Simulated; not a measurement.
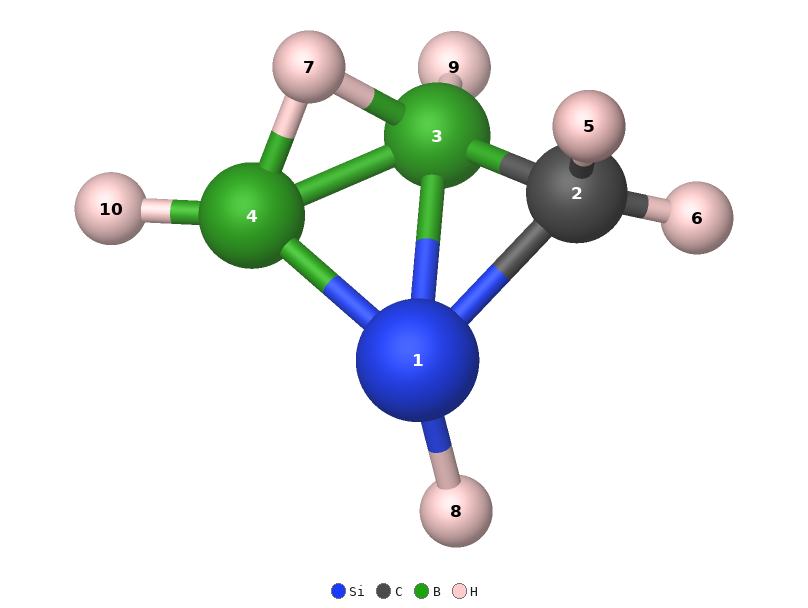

The atoms are numbered. The geometry was computed by an optimisation with PBE-D4/def2-SVP. No frequency run is at hand to confirm it as a minimum.

Which atoms are bonded, and how long are the bonds?

```
  bond  length (Å)
Si1–C2       1.904
Si1–B3       2.130
Si1–B4       1.929
Si1–H8       1.512
 C2–B3       1.592
 C2–H5       1.104
 C2–H6       1.105
 B3–B4       1.706
 B3–H7       1.388
 B3–H9       1.216
 B4–H7       1.348
B4–H10       1.205
```

Time and hardware: the calculation behind this (10 atoms in its input) took 14 s (wall time) on 2 threads of Intel Xeon Platinum 8223CL. The host was shared with other jobs. The program was a development build.
